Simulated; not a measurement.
C$_{2}$H$_{5}$NSi: several calculations on one system

## 1. Relaxation

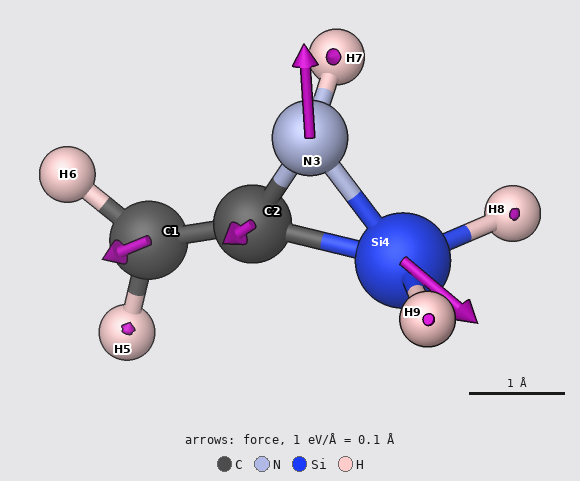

Starting geometry of C2H5NSi with the computed forces as purple arrows. The picture is a ball-and-stick view, seen at a tilt.

The run was meant to prepare an end point of a later path (torsion) calculation, from a guessed geometry; whether the relaxed structure still is that end point isn't judged here.

Level of theory: RKS BLYP/6-31G. (no spin polarisation; force threshold 0.015 eV/Å; at most 40 steps)

### What follows when this structure is relaxed?

It isn't relaxed: the largest force vector, on Si4, is 10.72 eV/Å. The final displacements follow the starting forces only in part (cosine between the two patterns 0.32). The atom that moves furthest after the best rigid fit is H7 (0.64 Å). By element the largest moves are H 0.64 Å, N 0.21 Å, Si 0.19 Å, C 0.13 Å. Among the contacts that change: C2–Si4 1.687 → 1.910 Å, N3–Si4 1.644 → 1.817 Å, C2–N3 1.309 → 1.414 Å, C1–C2 1.272 → 1.346 Å. Bond angles that change, for instance: Si4–N3–H7 112.2° → 148.8°, C2–N3–H7 112.1° → 131.4°, N3–Si4–H9 104.6° → 116.7°. Over 10 accepted moves (12 points after the start) the energy falls by 216.6 kJ/mol. The largest force component goes from 9.1 to 0.0064 eV/Å. The line search rejected the trial steps at points 4, 7 of the run, counted from 0.

## 2. Relaxation

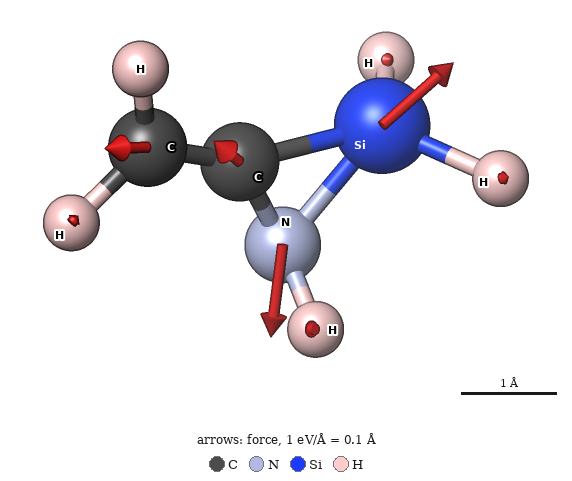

Starting geometry of C₂H₅NSi with the computed forces as red arrows. Style: ball-and-stick. Shown at a tilt.

The run was meant to prepare an end point of a later path (torsion) calculation, from a guessed geometry; whether the relaxed structure still is that end point isn't judged here.

Method: RKS BLYP/6-31G.

Input file:
```yaml
crystal:
  periodic: [false, false, false]
  atoms:
    - { symbol: C, position_ang: [-0.0623, 1.2453, -1.0394] }
    - { symbol: C, position_ang: [-0.0465, 0.3336, -0.152] }
    - { symbol: "N", position_ang: [-0.71478, -0.73748, 0.19231] }
    - { symbol: Si, position_ang: [0.45388, -0.38004, 1.29258] }
    - { symbol: H, position_ang: [-0.8566, 1.2755, -1.8539] }
    - { symbol: H, position_ang: [0.5811, 2.1415, -1.0216] }
    - { symbol: H, position_ang: [-1.69066, -0.50297, 0.54976] }
    - { symbol: H, position_ang: [-0.21896, -0.12092, 2.56147] }
    - { symbol: H, position_ang: [1.43557, -1.59052, 1.23218] }
basis:
  gaussian: { orbitals: "6-31G" }
hamiltonian:
  xc: blyp
relax:
  f_tol: 0.015
  max_steps: 40
```

Run as
```bash
dft run input.yaml --threads 1 --pin off --max-ram 2048MiB --backend cpu --events-out ev --progress --plain --runs-dir out
```

**What follows when this structure is relaxed?**

It isn't relaxed: the largest force vector, on Si4, is 10.73 eV/Å. The final displacements follow the starting forces only in part (cosine between the two patterns 0.32). After 11 geometry steps the energy has fallen by 216.5 kJ/mol. The largest force component goes from 9 to 0.014 eV/Å. The largest move after the best rigid fit is that of H7, 0.64 Å. Largest moves by element: H 0.64 Å, N 0.22 Å, Si 0.18 Å, C 0.15 Å. Near-neighbour distances that change, for instance: C2–Si4 1.687 → 1.910 Å, N3–Si4 1.644 → 1.817 Å, C2–N3 1.309 → 1.414 Å, C1–C2 1.272 → 1.346 Å. Among the angles between lasting bonds that change: Si4–N3–H7 112.2° → 148.9°, C2–N3–H7 112.1° → 131.4°, N3–Si4–H9 104.6° → 116.7°.

## 3. Path

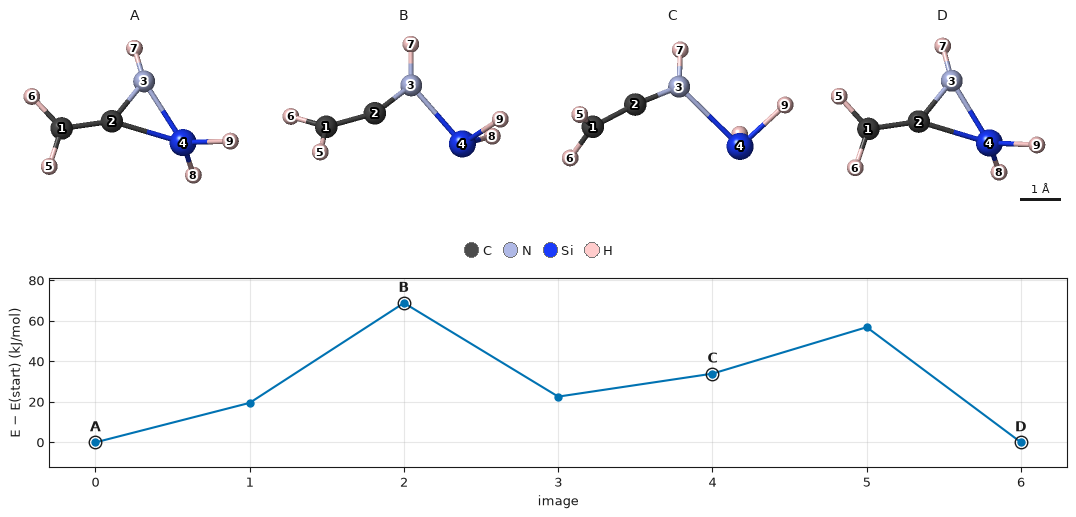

NEB run on C₂H₅NSi. Images are numbered from 0 (start) to 6 (end). Frames A to D are images 0, 2, 4, 6. The picture is a ball-and-stick view, seen at a tilt.

Level of theory: RKS BLYP/6-31G. Set-up: 5 movable images; climbing image; force threshold 0.05 eV/Å; iteration limit 60; starting path through a guess of the saddle point.

### Describe the mechanism and the energy profile.

The path has more than one stage, and so few images may leave a stage unresolved. No bond forms or breaks between the ends. Among the angles between lasting bonds that change up to the highest image: C2–N3–Si4 71.2° → 92.7°, N3–Si4–H9 116.7° → 96.7°. The barrier is about 68.9 kJ/mol in both directions, with image 2 at the top; the ends have the same energy. The profile has 2 maxima (images 2, 5) with a dip at image 3 (+22.6 kJ/mol), so the process runs in steps. The band converged in 29 iterations. The largest component of the band force went from 25 to 0.038 eV/Å. The climbing image converged on the top of the path. Its vibrational analysis gives one imaginary mode (352i cm⁻¹), as a transition state must have.

Cost: 4.6 min on 1 thread of Arm Neoverse V2 (shared host), peak memory 0.099 GiB.
